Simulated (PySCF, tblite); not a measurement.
# C₄H₈N₂O: a rotation path, then NMR shifts on frames

How do NMR shifts of C₄H₈N₂O (`[H]/N=C(/C)CNC=O`) change as the atoms move?

The runs use tblite 0.8.0 and PySCF 2.14.0, with density-fitted response routines of our own; the level of theory stands in each step. All values are computed, except where a source is named. Atoms count from 0, in the outputs and in this text.

## Step 1: The molecule as given

15 atoms, charge 0, multiplicity 1; geometry from: GFN2-xTB.

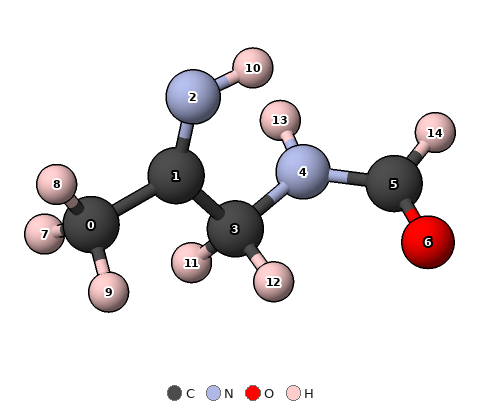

As it starts; carbon dark grey, nitrogen light blue, oxygen red, hydrogen pink, atoms numbered.

## Step 2: A band between two rotamers with GFN2-xTB

What the job is given:

```
{"job": {"kind": "neb", "xc": "GFN2-xTB", "basis": "xTB", "atoms": [1, 3, 4, 5], "turn": 120}, "charge": 0, "multiplicity": 1}
C     -2.279899    -0.379048    -0.177797
C     -0.948049     0.038290     0.355826
N     -0.860256     0.458235     1.534811
C      0.203564    -0.101225    -0.627605
N      1.388350     0.610069    -0.207026
C      2.527185    -0.029579     0.124183
O      2.691295    -1.221411     0.075304
H     -2.581537     0.281287    -0.989245
H     -3.019648    -0.333532     0.614968
H     -2.223152    -1.392406    -0.569950
H      0.078309     0.708818     1.841842
H     -0.111772     0.238287    -1.620289
H      0.485704    -1.157856    -0.693191
H      1.329090     1.613055    -0.129425
H      3.316402     0.675005     0.445680
```

With the program's defaults for keys left out, this is: GFN2-xTB climbing-image nudged elastic band, gas phase.

Launch:

```console
$ OMP_NUM_THREADS=1 python probes_run.py task.json out
```

The driver reads the jobs from task.json and runs them one after another.

Log:

```text
image   E - E0 / eV
  0       0.0000
  1       0.0082
  2       0.0328
  3       0.0674
  4       0.0933
  5       0.0887
  6       0.0557
  7       0.0235
  8       0.0003
```

The final band, with the dihedral C1–C3–N4–C5:

```
image  dihedral (°)  energy (eV)  energy (kcal/mol)
    0           114        0.000                0.0
    1           131        0.008                0.2
    2           148        0.033                0.8
    3           166        0.067                1.6
    4           184        0.093                2.2
    5           199        0.089                2.0
    6           219        0.056                1.3
    7           247        0.024                0.5
    8           248        0.000                0.0
```

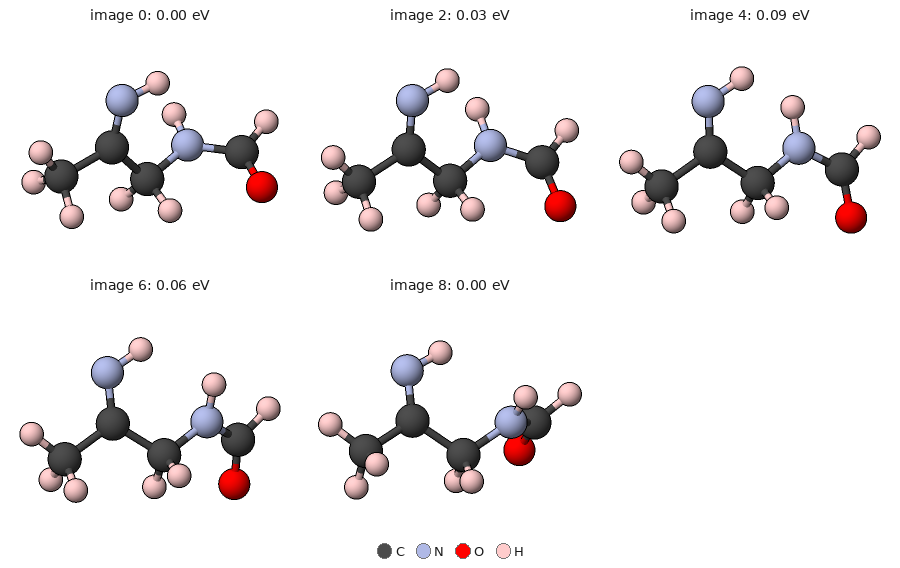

Images along the band.

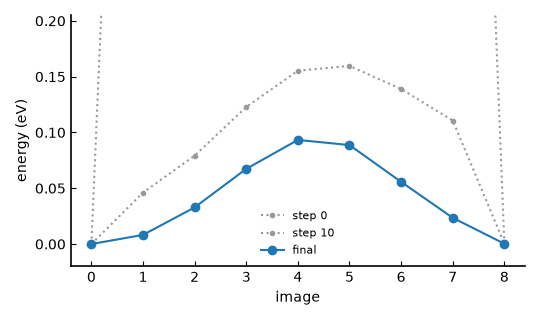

Energy along the band, early and final.

## Step 3: Nuclear shieldings: image 0, PBE0/pcSseg-1

What the job is given:

```
{"job": {"kind": "nmr", "xc": "PBE0", "basis": "pcSseg-1", "pop": false}, "charge": 0, "multiplicity": 1}
C     -2.279900    -0.379000    -0.177800
C     -0.948000     0.038300     0.355800
N     -0.860300     0.458200     1.534800
C      0.203600    -0.101200    -0.627600
N      1.388400     0.610100    -0.207000
C      2.527200    -0.029600     0.124200
O      2.691300    -1.221400     0.075300
H     -2.581500     0.281300    -0.989200
H     -3.019600    -0.333500     0.615000
H     -2.223200    -1.392400    -0.570000
H      0.078300     0.708800     1.841800
H     -0.111800     0.238300    -1.620300
H      0.485700    -1.157900    -0.693200
H      1.329100     1.613100    -0.129400
H      3.316400     0.675000     0.445700
```

Level: GIAO PBE0/pcSseg-1 NMR shielding, non-relativistic, gas phase.

Log:

```text
coarse grid: 12520 points
cycle   1  E = -341.3202844617  dE =  1.106e+00  |g| = 8.962e-01  |ddm| = 3.413e+00
cycle   2  E = -340.7138885472  dE =  6.064e-01  |g| = 1.938e+00  |ddm| = 2.679e+00
cycle   3  E = -341.4793719313  dE = -7.655e-01  |g| = 2.014e-01  |ddm| = 2.030e+00
cycle   4  E = -341.4860331107  dE = -6.661e-03  |g| = 1.101e-01  |ddm| = 2.444e-01
cycle   5  E = -341.4881671669  dE = -2.134e-03  |g| = 3.684e-02  |ddm| = 9.163e-02
cycle   6  E = -341.4884645691  dE = -2.974e-04  |g| = 8.526e-03  |ddm| = 3.462e-02
cycle   7  E = -341.4884783480  dE = -1.378e-05  |g| = 3.314e-03  |ddm| = 7.938e-03
cycle   8  E = -341.4884805394  dE = -2.191e-06  |g| = 6.745e-04  |ddm| = 2.591e-03
final grid: 121000 points
cycle   9  E = -341.5357860102  dE = -2.323e-05  |g| = 1.213e-02  |ddm| = 2.521e-02
cycle  10  E = -341.5357187520  dE =  6.726e-05  |g| = 2.245e-02  |ddm| = 2.359e-02
cycle  11  E = -341.5358143461  dE = -9.559e-05  |g| = 2.700e-03  |ddm| = 1.642e-02
cycle  12  E = -341.5358159162  dE = -1.570e-06  |g| = 1.585e-04  |ddm| = 2.320e-03
cycle  13  E = -341.5358159198  dE = -3.584e-09  |g| = 1.160e-04  |ddm| = 2.819e-04
cycle  14  E = -341.5358159225  dE = -2.654e-09  |g| = 3.820e-05  |ddm| = 1.359e-04
cycle  15  E = -341.5358159228  dE = -2.788e-10  |g| = 1.557e-05  |ddm| = 4.084e-05
converged SCF energy = -341.5358159228

GIAO shielding tensors (ppm)
atom      isotropic    diamagn.    paramagn.     s11        s22        s33       span
  0 C      159.803     249.273     -89.470    141.846    147.374    190.189     48.343
  1 C        9.719     255.313    -245.594    -99.622      0.545    128.235    227.857
  2 N      -65.412     325.741    -391.153   -381.294    -73.078    258.136    639.430
  3 C      142.151     251.625    -109.474    111.513    141.561    173.380     61.867
  4 N      134.799     329.483    -194.684     33.280    158.399    212.718    179.437
  5 C       26.109     243.868    -217.759    -70.503     53.602     95.227    165.730
  6 O      -77.694     401.683    -479.378   -386.008   -199.679    352.604    738.612
  7 H       29.793      29.361       0.432     26.515     28.576     34.288      7.773
  8 H       29.285      28.564       0.722     25.475     27.481     34.900      9.424
  9 H       29.710      29.537       0.173     26.079     29.027     34.024      7.944
 10 H       20.758      36.611     -15.852     11.926     22.789     27.560     15.635
 11 H       28.569      32.274      -3.705     22.495     29.514     33.698     11.203
 12 H       26.598      32.227      -5.629     21.720     28.375     29.699      7.979
 13 H       27.362      35.192      -7.830     23.168     27.421     31.498      8.331
 14 H       23.334      25.802      -2.468     19.706     22.985     27.311      7.605
```

Wall time 32 s (1 thread of Arm Neoverse N1, shared host); peak memory 0.73 GiB.

The references, computed at this level on geometries of the same kind, shield at (ppm): ¹H TMS 31.72, ¹³C TMS 186.9, ¹⁵N NH3 267.7, ¹⁷O H2O 336.1. Their shielding less the atom's gives the shift. The references are single molecules in the gas phase, so shifts against H2O, NH3, PH3, H3PO4 or CFCl3 are not on the usual liquid scales and can be off by tens of ppm. Each atom is listed at this fixed geometry, with no averaging over motion; a spectrum would average atoms that exchange fast.

| atoms | environment | σ (ppm) | δ (ppm) |
| --- | --- | --- | --- |
| C1 | carbon bonded to 2 C, N | 9.7 | 177.2 |
| C5 | carbon bonded to N, O, H | 26.1 | 160.8 |
| C3 | carbon bonded to C, N, 2 H | 142.2 | 44.8 |
| C0 | carbon bonded to C, 3 H | 159.8 | 27.1 |
| H10 | hydrogen on a nitrogen bonded to C | 20.76 | 10.96 |
| H14 | hydrogen on a carbon bonded to N, O | 23.33 | 8.38 |
| H12 | hydrogen on a carbon bonded to C, N | 26.60 | 5.12 |
| H13 | hydrogen on a nitrogen bonded to 2 C | 27.36 | 4.35 |
| H11 | hydrogen on a carbon bonded to C, N | 28.57 | 3.15 |
| H8 | hydrogen on a carbon bonded to C | 29.29 | 2.43 |
| H9 | hydrogen on a carbon bonded to C | 29.71 | 2.01 |
| H7 | hydrogen on a carbon bonded to C | 29.79 | 1.92 |
| N2 | nitrogen bonded to C, H | -65.4 | 333.1 |
| N4 | nitrogen bonded to 2 C, H | 134.8 | 132.9 |
| O6 | oxygen bonded to C | -77.7 | 413.8 |

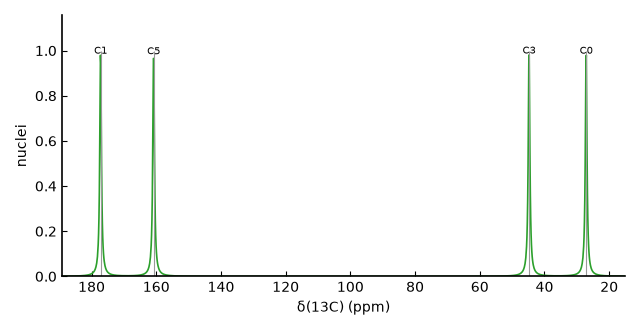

¹³C lines at the computed shifts, without couplings. Lines are broadened to a width of 0.60 ppm (Lorentzian).

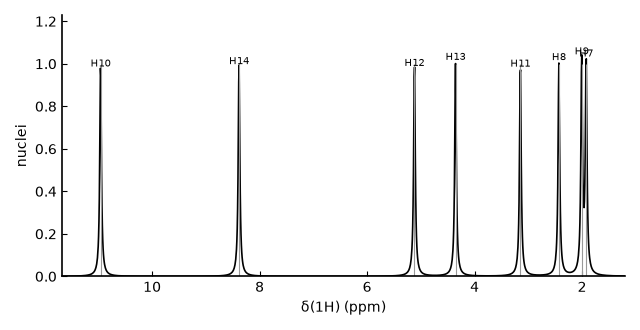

¹H lines at the computed shifts, without couplings. Lines are broadened to a width of 0.04 ppm (Lorentzian).

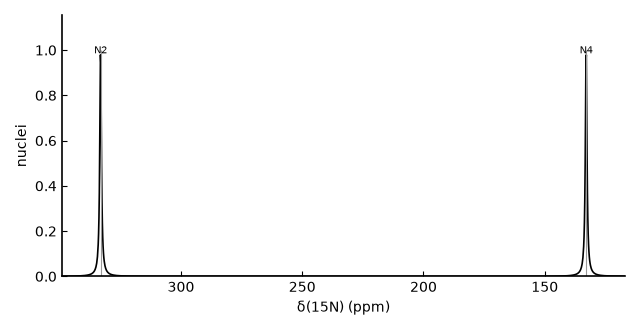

¹⁵N lines at the computed shifts, without couplings. Lines are broadened to a width of 0.80 ppm (Lorentzian).

## Step 4: NMR shieldings: image 2, PBE0/pcSseg-1

What the job is given:

```
{"job": {"kind": "nmr", "xc": "PBE0", "basis": "pcSseg-1", "pop": false}, "charge": 0, "multiplicity": 1}
C     -2.293000    -0.352600    -0.239200
C     -1.006800     0.078800     0.388900
N     -1.034100     0.626200     1.518200
C      0.224900    -0.201000    -0.448800
N      1.394400     0.510300     0.016600
C      2.633200    -0.001300    -0.110100
O      2.889400    -1.085200    -0.567500
H     -2.475000     0.217400    -1.148600
H     -3.110100    -0.188500     0.455900
H     -2.243400    -1.406100    -0.506400
H     -0.131700     0.884500     1.912300
H      0.014800     0.046700    -1.497500
H      0.461900    -1.269900    -0.405200
H      1.264700     1.457200     0.338500
H      3.406600     0.691500     0.271000
```

With the program's defaults for keys left out, this is: GIAO PBE0/pcSseg-1 NMR shielding, non-relativistic, gas phase.

Log:

```text
coarse grid: 12520 points
cycle   1  E = -341.3191068725  dE =  1.110e+00  |g| = 8.952e-01  |ddm| = 3.417e+00
cycle   2  E = -340.7321973083  dE =  5.869e-01  |g| = 1.915e+00  |ddm| = 2.557e+00
cycle   3  E = -341.4774720882  dE = -7.453e-01  |g| = 2.009e-01  |ddm| = 1.922e+00
cycle   4  E = -341.4840730330  dE = -6.601e-03  |g| = 1.093e-01  |ddm| = 2.432e-01
cycle   5  E = -341.4861733989  dE = -2.100e-03  |g| = 3.695e-02  |ddm| = 9.180e-02
cycle   6  E = -341.4864740345  dE = -3.006e-04  |g| = 8.325e-03  |ddm| = 3.485e-02
cycle   7  E = -341.4864871764  dE = -1.314e-05  |g| = 3.245e-03  |ddm| = 7.772e-03
cycle   8  E = -341.4864892734  dE = -2.097e-06  |g| = 6.611e-04  |ddm| = 2.462e-03
final grid: 121000 points
cycle   9  E = -341.5340139178  dE = -2.230e-05  |g| = 1.208e-02  |ddm| = 2.496e-02
cycle  10  E = -341.5339492379  dE =  6.468e-05  |g| = 2.212e-02  |ddm| = 2.319e-02
cycle  11  E = -341.5340420049  dE = -9.277e-05  |g| = 2.746e-03  |ddm| = 1.592e-02
cycle  12  E = -341.5340436227  dE = -1.618e-06  |g| = 1.566e-04  |ddm| = 2.289e-03
cycle  13  E = -341.5340436265  dE = -3.834e-09  |g| = 1.072e-04  |ddm| = 2.699e-04
cycle  14  E = -341.5340436288  dE = -2.304e-09  |g| = 3.537e-05  |ddm| = 1.286e-04
cycle  15  E = -341.5340436290  dE = -2.298e-10  |g| = 1.537e-05  |ddm| = 3.774e-05
converged SCF energy = -341.5340436290

GIAO shielding tensors (ppm)
atom      isotropic    diamagn.    paramagn.     s11        s22        s33       span
  0 C      158.737     249.187     -90.450    139.623    146.299    190.289     50.666
  1 C        9.109     254.587    -245.478   -100.053     -2.119    129.499    229.552
  2 N      -63.514     325.081    -388.596   -374.635    -68.243    252.334    626.969
  3 C      140.825     251.534    -110.709    116.300    140.917    165.257     48.957
  4 N      135.380     329.602    -194.223     32.445    152.759    220.935    188.490
  5 C       25.858     243.142    -217.284    -70.206     53.265     94.514    164.720
  6 O      -90.038     401.386    -491.424   -406.548   -209.436    345.870    752.418
  7 H       29.663      29.340       0.323     26.453     28.528     34.009      7.557
  8 H       29.292      28.418       0.874     25.528     27.536     34.812      9.284
  9 H       29.653      29.408       0.244     25.988     29.013     33.956      7.968
 10 H       20.933      36.490     -15.558     12.377     22.985     27.436     15.059
 11 H       28.249      32.587      -4.338     22.417     28.678     33.652     11.235
 12 H       26.933      32.626      -5.693     22.333     28.679     29.787      7.455
 13 H       27.431      35.951      -8.520     23.250     28.415     30.627      7.377
 14 H       23.389      25.559      -2.170     19.477     23.287     27.403      7.926
```

Wall time 31 s (1 thread of Arm Neoverse N1, shared host); peak memory 0.75 GiB.

In short: δ C1 177.8, C5 161.1, C3 46.1, C0 28.2, H10 10.78, H14 8.33 ppm.

[end of part 1 of 2]
